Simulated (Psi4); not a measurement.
**AlI (iodoaluminum) at TPSS/def2-SVP (core potential, ints tolerance 1e-06, sweep point 3)**

Aim: the vertical electron affinity of AlI (iodoaluminum) at TPSS/def2-SVP (core potential, ints tolerance 1e-06, sweep point 3), from 2 runs. 

Program for the calculation: Psi4 1.11.

4 further runs of the same task are left out: 4 set aside as unsound or not needed.

## 1. The system as given

AlI has 2 atoms, charge 0, and is taken as a singlet. As SMILES, `[Al][I]`. Geometry: the measured bond length.

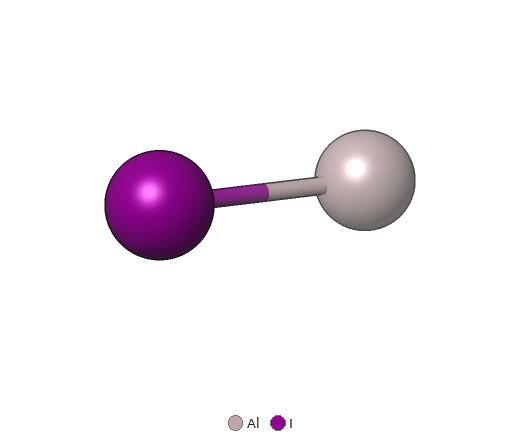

The structure, seen from a chosen angle (aluminium light grey, iodine purple).

## 2. The energy at TPSS/def2-SVP (core potential, ints tolerance 1e-06, sweep point 3)

Input file input.inp:

```
memory 1.6 GB

molecule geom {
  0 1
  Al     0.000000     0.000000     0.000000
  I      0.000000     0.000000     2.537102
  units angstrom
  symmetry c1
}

set globals {
  basis def2-SVP
  puream true
  scf_type direct
  dft_radial_points 99
  dft_spherical_points 590
  ints_tolerance 1e-06
  maxiter 60
}

e_tot, wfn = energy('tpss', return_wfn=True)
```

Command:

```
$ psi4 -n 1 input.inp input.out
```

input.out:

```text
Psi4 1.11 release

   => Loading Basis Set <=

    Name: DEF2-SVP
    Role: ORBITAL
    Keyword: BASIS

    !!!  WARNING: ECP capability is in beta. Please check occupations closely.  !!!

         ---------------------------------------------------------
                                   SCF
                              RKS Reference
                        1 Threads,   1525 MiB Core
         ---------------------------------------------------------

  ==> Geometry <==

    Molecular point group: c1
    Full point group: C_inf_v

    Geometry (in Angstrom), charge = 0, multiplicity = 1:

       Center              X                  Y                   Z               Mass
    ------------   -----------------  -----------------  -----------------  -----------------
         AL           0.000000000000     0.000000000000    -2.092260294271    26.981538530000
         I            0.000000000000     0.000000000000     0.444841705729   126.904471900000

  Running in c1 symmetry.

  Rotational constants: A = ************  B =      0.11770  C =      0.11770 [cm^-1]
  Rotational constants: A = ************  B =   3528.55465  C =   3528.55465 [MHz]
  Nuclear repulsion =   67.787023725396139

  Charge       = 0
  Multiplicity = 1
  Electrons    = 38
  Nalpha       = 19
  Nbeta        = 19

  ==> Algorithm <==

  SCF Algorithm Type is DIRECT.
  DIIS enabled.
  MOM disabled.
  Fractional occupation disabled.
  Guess Type is SAD.
  Energy threshold   = 1.00e-06
  Density threshold  = 1.00e-06
  Integral threshold = 1.00e-06

  ==> Primary Basis <==

  Basis Set: DEF2-SVP
    Blend: DEF2-SVP
    Number of shells: 18
    Number of basis functions: 44
    Number of Cartesian functions: 47
    Spherical Harmonics?: true
    Max angular momentum: 2

  Core potential: DEF2-SVP
    Number of shells: 4
    Number of ECP primitives: 29
    Number of ECP core electrons: 28
    Max angular momentum: 3

  ==> DFT Potential <==

   => LibXC <=

    Version 7.1.2

   => Composite Functional: TPSS <=

    TPSS Meta-GGA XC Functional

    Deriv               =              1
    GGA                 =           TRUE
    Meta                =           TRUE

    Exchange Hybrid     =          FALSE
    MP2 Hybrid          =          FALSE

   => Exchange Functionals <=

    1.0000   XC_MGGA_X_TPSS

   => Correlation Functionals <=

    1.0000   XC_MGGA_C_TPSS

   => LibXC Density Thresholds  <==

    XC_MGGA_C_TPSS:  1.00E-15
    XC_MGGA_X_TPSS:  1.00E-15

   => Molecular Quadrature <=

    Radial Scheme          =       TREUTLER
    Pruning Scheme         =           NONE
    Nuclear Scheme         =       TREUTLER

    Blocking Scheme        =         OCTREE
    BS radius alpha        =              1
    Pruning alpha          =              1
    Radial Points          =             99
    Spherical Points       =            590
    Total Points           =         106587
    Total Blocks           =            924
    Max Points             =            256
    Max Functions          =             44
    Weights Tolerance      =       1.00E-15

   => Loading Basis Set <=

    Name: (DEF2-SVP AUX)
    Role: JKFIT
    Keyword: DF_BASIS_SCF

  Starting with a DF guess...

  ==> Integral Setup <==

  DFHelper Memory: AOs need 0.006 GiB; user supplied 0.839 GiB.
  SCF_SUBTYPE=INCORE selected. In-core MEM_DF algorithm will be used.
  Using in-core AOs.

  ==> MemDFJK: Density-Fitted J/K Matrices <==

    J tasked:                   Yes
    K tasked:                    No
    wK tasked:                   No
    Memory [MiB]:               859
    Algorithm:                 Core
    Schwarz Cutoff:           1E-06
    Mask sparsity (%):       3.2025
    Fitting Condition:        1E-10

   => Auxiliary Basis Set <=

  Basis Set: (DEF2-SVP AUX)
    Blend: DEF2-UNIVERSAL-JKFIT
    Number of shells: 84
    Number of basis functions: 346
    Number of Cartesian functions: 464
    Spherical Harmonics?: true
    Max angular momentum: 5

  Cached 100.0% of DFT collocation blocks in 0.278 [GiB].

  Minimum eigenvalue in the overlap matrix is 2.7170506768E-02.
  Reciprocal condition number of the overlap matrix is 8.0127701915E-03.
    Using symmetric orthogonalization.

  ==> Pre-Iterations <==

  SCF Guess: Superposition of Atomic Densities via on-the-fly atomic UHF (no occupation information).

   -------------------------
    Irrep   Nso     Nmo
   -------------------------
     A         44      44
   -------------------------
    Total      44      44
   -------------------------

  ==> Iterations <==

                           Total Energy        Delta E     RMS |[F,P]|

   @DF-RKS iter SAD:  -537.11282105298505   -5.37113e+02   0.00000e+00
   @DF-RKS iter   1:  -539.76201237531654   -2.64919e+00   1.29551e-02 ADIIS/DIIS
   @DF-RKS iter   2:  -537.42608399138282    2.33593e+00   3.42074e-02 ADIIS/DIIS
   @DF-RKS iter   3:  -539.97124988323048   -2.54517e+00   4.64459e-03 ADIIS/DIIS
   @DF-RKS iter   4:  -539.98179116415372   -1.05413e-02   2.92009e-03 ADIIS/DIIS
   @DF-RKS iter   5:  -539.99735095141307   -1.55598e-02   5.43704e-04 ADIIS/DIIS
   @DF-RKS iter   6:  -539.99801044500589   -6.59494e-04   1.59145e-04 ADIIS/DIIS
   @DF-RKS iter   7:  -539.99805952263523   -4.90776e-05   5.48995e-06 DIIS
   @DF-RKS iter   8:  -539.99805958439720   -6.17620e-08   8.91844e-07 DIIS

  DF guess converged.

  ==> DirectJK: Integral-Direct J/K Matrices <==

    J tasked:                  Yes
    K tasked:                   No
    wK tasked:                  No
    Integrals threads:           1
    Screening Type:           CSAM
    Screening Cutoff:        1E-06
    Incremental Fock:           No

   @RKS iter   9:  -539.99804266378123   -5.39998e+02   2.17989e-06 DIIS
   @RKS iter  10:  -539.99804266411320   -3.31966e-10   1.96924e-07 DIIS
  Energy and wave function converged.

  ==> Post-Iterations <==

   Electrons on quadrature grid:
      Ntotal   =   38.0000003352 ; deviation = 3.352e-07

    Orbital Energies [Eh]
    ---------------------

    Doubly Occupied:

       1A    -55.657716     2A     -6.634834     3A     -4.687742
       4A     -4.683714     5A     -4.683714     6A     -4.018939
       7A     -2.592621     8A     -2.592621     9A     -2.588603
      10A     -1.804121    11A     -1.802519    12A     -1.802519
      13A     -1.798879    14A     -1.798878    15A     -0.633989
      16A     -0.340924    17A     -0.249040    18A     -0.249040
      19A     -0.218113

    Virtual:

      20A     -0.094346    21A     -0.094346    22A     -0.010439
      23A      0.076200    24A      0.217924    25A      0.272221
      26A      0.272221    27A      0.297579    28A      0.309707
      29A      0.309707    30A      0.362616    31A      0.362620
      32A      0.393641    33A      0.393641    34A      0.414519
      35A      0.420625    36A      0.420627    37A      0.525646
      38A      0.572266    39A      0.572266    40A      0.827369
      41A     18.486449    42A     18.486449    43A     18.652604
      44A     55.859265

    Final Occupation by Irrep:
              A
    DOCC [    19 ]
    NA   [    19 ]
    NB   [    19 ]

  @RKS Final Energy:  -539.99804266411320

   => Energetics <=

    Nuclear Repulsion Energy =             67.7870237253961392
    One-Electron Energy =                -990.1849195390295790
    Two-Electron Energy =                 423.1326621570444786
    DFT Exchange-Correlation Energy =     -40.7328090075242599
    Empirical Dispersion Energy =           0.0000000000000000
    VV10 Nonlocal Energy =                  0.0000000000000000
    Total Energy =                       -539.9980426641131999

Computation Completed

Properties will be evaluated at   0.000000,   0.000000,   0.000000 [a0]

Properties computed using the SCF density matrix

 Multipole Moments:

 ------------------------------------------------------------------------------------
     Multipole            Electronic (a.u.)      Nuclear  (a.u.)        Total (a.u.)
 ------------------------------------------------------------------------------------

 L = 1.  Multiply by 2.5417464519 to convert [e a0] to [Debye]
 Dipole X            :          0.0000563            0.0000000            0.0000563
 Dipole Y            :         -0.0000276            0.0000000           -0.0000276
 Dipole Z            :         29.8319320          -30.3836614           -0.5517294
 Magnitude           :                                                    0.5517294

 ------------------------------------------------------------------------------------

	total time  =          4 seconds =       0.07 minutes

    Psi4 run time: 0:00:04.02
```

It took 4.8 s on 1 thread of INTEL XEON PLATINUM 8581C at 2.30GHz (Emerald Rapids), shared host; peak memory 0.5 GiB.

## 3. The doublet anion, same level

Input file job.inp:

```
memory 1600 mb

molecule molecule1 {
  -1 2
  Al     0.000000     0.000000     0.000000
  I      0.000000     0.000000     2.537102
  symmetry c1
}

set reference uks
set puream true
set scf_type direct
set dft_radial_points 99
set dft_spherical_points 590
set ints_tolerance 1e-06
set maxiter 150

energy_value, wavefunction = energy("tpss/def2-SVP", return_wfn=True)
```

Command:

```
$ psi4 job.inp job.out -n 1
```

job.out:

```text
Psi4 1.11 release

   => Loading Basis Set <=

    Name: DEF2-SVP
    Role: ORBITAL
    Keyword: BASIS

    !!!  WARNING: ECP capability is in beta. Please check occupations closely.  !!!

         ---------------------------------------------------------
                                   SCF
                              UKS Reference
                        1 Threads,   1525 MiB Core
         ---------------------------------------------------------

  ==> Geometry <==

    Molecular point group: c1
    Full point group: C_inf_v

    Geometry (in Angstrom), charge = -1, multiplicity = 2:

       Center              X                  Y                   Z               Mass
    ------------   -----------------  -----------------  -----------------  -----------------
         AL           0.000000000000     0.000000000000    -2.092260294271    26.981538530000
         I            0.000000000000     0.000000000000     0.444841705729   126.904471900000

  Running in c1 symmetry.

  Rotational constants: A = ************  B =      0.11770  C =      0.11770 [cm^-1]
  Rotational constants: A = ************  B =   3528.55465  C =   3528.55465 [MHz]
  Nuclear repulsion =   67.787023725396139

  Charge       = -1
  Multiplicity = 2
  Electrons    = 39
  Nalpha       = 20
  Nbeta        = 19

  ==> Algorithm <==

  SCF Algorithm Type is DIRECT.
  DIIS enabled.
  MOM disabled.
  Fractional occupation disabled.
  Guess Type is SAD.
  Energy threshold   = 1.00e-06
  Density threshold  = 1.00e-06
  Integral threshold = 1.00e-06

  ==> Primary Basis <==

  Basis Set: DEF2-SVP
    Blend: DEF2-SVP
    Number of shells: 18
    Number of basis functions: 44
    Number of Cartesian functions: 47
    Spherical Harmonics?: true
    Max angular momentum: 2

  Core potential: DEF2-SVP
    Number of shells: 4
    Number of ECP primitives: 29
    Number of ECP core electrons: 28
    Max angular momentum: 3

  ==> DFT Potential <==

   => LibXC <=

    Version 7.1.2

   => Composite Functional: TPSS <=

    TPSS Meta-GGA XC Functional

    Deriv               =              1
    GGA                 =           TRUE
    Meta                =           TRUE

    Exchange Hybrid     =          FALSE
    MP2 Hybrid          =          FALSE

   => Exchange Functionals <=

    1.0000   XC_MGGA_X_TPSS

   => Correlation Functionals <=

    1.0000   XC_MGGA_C_TPSS

   => LibXC Density Thresholds  <==

    XC_MGGA_C_TPSS:  1.00E-15
    XC_MGGA_X_TPSS:  1.00E-15

   => Molecular Quadrature <=

    Radial Scheme          =       TREUTLER
    Pruning Scheme         =           NONE
    Nuclear Scheme         =       TREUTLER

    Blocking Scheme        =         OCTREE
    BS radius alpha        =              1
    Pruning alpha          =              1
    Radial Points          =             99
    Spherical Points       =            590
    Total Points           =         106587
    Total Blocks           =            924
    Max Points             =            256
    Max Functions          =             44
    Weights Tolerance      =       1.00E-15

   => Loading Basis Set <=

    Name: (DEF2-SVP AUX)
    Role: JKFIT
    Keyword: DF_BASIS_SCF

  Starting with a DF guess...

  ==> Integral Setup <==

  DFHelper Memory: AOs need 0.006 GiB; user supplied 0.839 GiB.
  SCF_SUBTYPE=INCORE selected. In-core MEM_DF algorithm will be used.
  Using in-core AOs.

  ==> MemDFJK: Density-Fitted J/K Matrices <==

    J tasked:                   Yes
    K tasked:                    No
    wK tasked:                   No
    Memory [MiB]:               859
    Algorithm:                 Core
    Schwarz Cutoff:           1E-06
    Mask sparsity (%):       3.2025
    Fitting Condition:        1E-10

   => Auxiliary Basis Set <=

  Basis Set: (DEF2-SVP AUX)
    Blend: DEF2-UNIVERSAL-JKFIT
    Number of shells: 84
    Number of basis functions: 346
    Number of Cartesian functions: 464
    Spherical Harmonics?: true
    Max angular momentum: 5

  Cached 100.0% of DFT collocation blocks in 0.278 [GiB].

  Minimum eigenvalue in the overlap matrix is 2.7170506768E-02.
  Reciprocal condition number of the overlap matrix is 8.0127701915E-03.
    Using symmetric orthogonalization.

  ==> Pre-Iterations <==

  SCF Guess: Superposition of Atomic Densities via on-the-fly atomic UHF (no occupation information).

   -------------------------
    Irrep   Nso     Nmo
   -------------------------
     A         44      44
   -------------------------
    Total      44      44
   -------------------------

  ==> Iterations <==

                           Total Energy        Delta E     RMS |[F,P]|

   @DF-UKS iter SAD:  -537.11282105298505   -5.37113e+02   0.00000e+00
   @DF-UKS iter   1:  -539.73256834810036   -2.61975e+00   1.37353e-02 ADIIS/DIIS
   @DF-UKS iter   2:  -539.11598675242919    6.16582e-01   2.36896e-02 ADIIS/DIIS
   @DF-UKS iter   3:  -539.97085862630126   -8.54872e-01   4.31616e-03 ADIIS/DIIS
   @DF-UKS iter   4:  -539.99716685104670   -2.63082e-02   2.22180e-03 ADIIS/DIIS
   @DF-UKS iter   5:  -540.00528219961927   -8.11535e-03   3.31712e-04 ADIIS/DIIS
   @DF-UKS iter   6:  -540.00554377454046   -2.61575e-04   3.27356e-05 DIIS
   @DF-UKS iter   7:  -540.00554649536059   -2.72082e-06   7.87381e-06 DIIS
   @DF-UKS iter   8:  -540.00554670975839   -2.14398e-07   1.94750e-06 DIIS
   @DF-UKS iter   9:  -540.00554673053080   -2.07724e-08   6.95942e-07 DIIS

  DF guess converged.

  ==> DirectJK: Integral-Direct J/K Matrices <==

    J tasked:                  Yes
    K tasked:                   No
    wK tasked:                  No
    Integrals threads:           1
    Screening Type:           CSAM
    Screening Cutoff:        1E-06
    Incremental Fock:           No

   @UKS iter  10:  -540.00552886603236   -5.40006e+02   2.22111e-06 DIIS
   @UKS iter  11:  -540.00552886651258   -4.80213e-10   1.51194e-07 DIIS
  Energy and wave function converged.

  ==> Post-Iterations <==

   Electrons on quadrature grid:
      Nalpha   =   20.0000001719 ; deviation = 1.719e-07
      Nbeta    =   19.0000001673 ; deviation = 1.673e-07
      Ntotal   =   39.0000003392 ; deviation = 3.392e-07

   @Spin Contamination Metric:   5.926915267E-03
   @S^2 Expected:                7.500000000E-01
   @S^2 Observed:                7.559269153E-01
   @S   Expected:                5.000000000E-01
   @S   Observed:                5.000000000E-01

    Orbital Energies [Eh]
    ---------------------

    Alpha Occupied:

       1A    -55.417117     2A     -6.443505     3A     -4.496376
       4A     -4.493347     5A     -4.491287     6A     -3.779489
       7A     -2.354317     8A     -2.351340     9A     -2.350171
      10A     -1.612876    11A     -1.611907    12A     -1.610205
      13A     -1.607452    14A     -1.607282    15A     -0.443777
      16A     -0.142218    17A     -0.067105    18A     -0.064020
      19A     -0.019182    20A      0.083376

    Alpha Virtual:

      21A      0.099571    22A      0.176569    23A      0.250539
      24A      0.409838    25A      0.468293    26A      0.468526
      27A      0.469565    28A      0.517548    29A      0.517610
      30A      0.563135    31A      0.563523    32A      0.564303
      33A      0.567493    34A      0.599606    35A      0.625198
      36A      0.626151    37A      0.729007    38A      0.774894
      39A      0.776948    40A      1.025093    41A     18.675508
      42A     18.677018    43A     18.842556    44A     56.050155

    Beta Occupied:

       1A    -55.415627     2A     -6.443307     3A     -4.496249
       4A     -4.493291     5A     -4.490904     6A     -3.777820
       7A     -2.353512     8A     -2.350585     9A     -2.345155
      10A     -1.612759    11A     -1.611827    12A     -1.609762
      13A     -1.607125    14A     -1.606908    15A     -0.442382
      16A     -0.132714    17A     -0.066224    18A     -0.059046
      19A     -0.003729

    Beta Virtual:

      20A      0.108447    21A      0.133835    22A      0.185015
      23A      0.259295    24A      0.415330    25A      0.472393
      26A      0.472867    27A      0.487575    28A      0.519769
      29A      0.540732    30A      0.565145    31A      0.571507
      32A      0.571872    33A      0.571957    34A      0.604114
      35A      0.654231    36A      0.654501    37A      0.738268
      38A      0.778547    39A      0.796698    40A      1.033528
      41A     18.675678    42A     18.677832    43A     18.843147
      44A     56.050349

    Final Occupation by Irrep:
              A
    DOCC [    19 ]
    SOCC [     1 ]
    NA   [    20 ]
    NB   [    19 ]

  @UKS Final Energy:  -540.00552886651258

   => Energetics <=

    Nuclear Repulsion Energy =             67.7870237253961392
    One-Electron Energy =                -997.9323137368293146
    Two-Electron Energy =                 431.0888839593036437
    DFT Exchange-Correlation Energy =     -40.9491228143830739
    Empirical Dispersion Energy =           0.0000000000000000
    VV10 Nonlocal Energy =                  0.0000000000000000
    Total Energy =                       -540.0055288665125772

  UHF NO Occupations:
  HONO-2 :   18  A 1.9999391
  HONO-1 :   19  A 1.9971428
  HONO-0 :   20  A 1.0000000
  LUNO+0 :   21  A 0.0028572
  LUNO+1 :   22  A 0.0000609
  LUNO+2 :   23  A 0.0000392
  LUNO+3 :   24  A 0.0000086

Computation Completed

Properties will be evaluated at   0.000000,   0.000000,   0.000000 [a0]

Properties computed using the SCF density matrix

 Multipole Moments:

 ------------------------------------------------------------------------------------
     Multipole            Electronic (a.u.)      Nuclear  (a.u.)        Total (a.u.)
 ------------------------------------------------------------------------------------

 L = 1.  Multiply by 2.5417464519 to convert [e a0] to [Debye]
 Dipole X            :         -0.0000278            0.0000000           -0.0000278
 Dipole Y            :         -0.0000666            0.0000000           -0.0000666
 Dipole Z            :         32.8721558          -30.3836614            2.4884944
 Magnitude           :                                                    2.4884944

 ------------------------------------------------------------------------------------

	total time  =          6 seconds =       0.10 minutes

    Psi4 run time: 0:00:05.91
```

It took 6.9 s on 1 thread of INTEL XEON PLATINUM 8581C at 2.30GHz (Emerald Rapids), shared host; peak memory 0.49 GiB.

## 4. Summary of results

At TPSS/def2-SVP (core potential, ints tolerance 1e-06, sweep point 3):

| quantity | value |
| --- | --- |
| singlet AlI: total energy | -539.99804 Eh |
| singlet AlI: dipole moment | 1.40 D |
| singlet AlI: HOMO energy | -5.94 eV |
| singlet AlI: LUMO energy | -2.57 eV |
| singlet AlI: HOMO–LUMO gap | 3.37 eV |
| doublet anion: total energy | -540.00553 Eh |
| doublet anion: HOMO energy (highest over α and β) | 2.27 eV |
| doublet anion: LUMO energy (lowest over α and β) | 2.71 eV |
| doublet anion: ⟨S²⟩ | 0.756 |
| vertical electron affinity (to the doublet anion) | 0.204 eV |

**Reading.** At fixed nuclei the extra electron is bound by 0.20 eV (19.7 kJ/mol). The basis has no diffuse functions, so the error can be as large as this value. The HOMO (doublet anion) lies at positive energy, 2.27 eV, as semi-local functionals often give for anions; only total energies tell whether the electron is bound.
